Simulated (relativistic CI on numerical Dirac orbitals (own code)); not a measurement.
```
atom Pr  Z=59  charge=4  electrons=55
nucleus A=141  rms_radius_fm=4.8919
hamiltonian dirac-coulomb  breit=on  qed=on  c_scale=1
orbitals kli  potential=per-configuration
slater_scale 1
correlation none
mixing on
configurations
  [Xe] 4f
  [Kr] 4d9 4f2 5s2 5p6
end
absorption N4,5 T=80 lorentz=0.75 gauss=0.2
crystal_field Oh B40=-2120 B60=630
```

Multiplet model: relativistic Dirac–Coulomb–Breit theory, one configuration a step, Slater integrals scaled by 1, 80 K, Voigt broadening (Lorentzian 0.75 eV, Gaussian 0.2 eV full widths), computed with a radial Dirac CI code.

The N₄,₅ X-ray absorption spectrum that results:

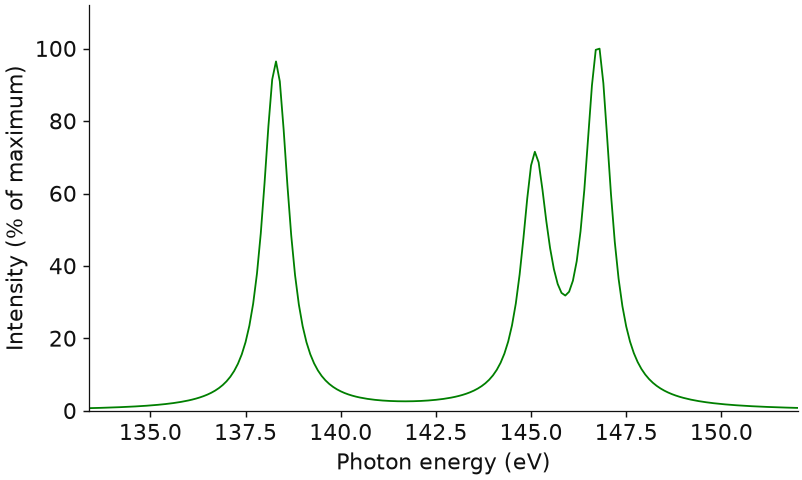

The main maxima lie at 138.3 eV (96), 145.1 eV (72) and 146.8 eV (100), heights in % of the largest; the centroid is at 143.0 eV. The ground state has S = 0.50.

Known limits: free-ion energies, so absolute edge positions are off by a few eV from solids; core and valence shell share one n, so the strongest features autoionise and are far broader and can lie several eV off in experiment.
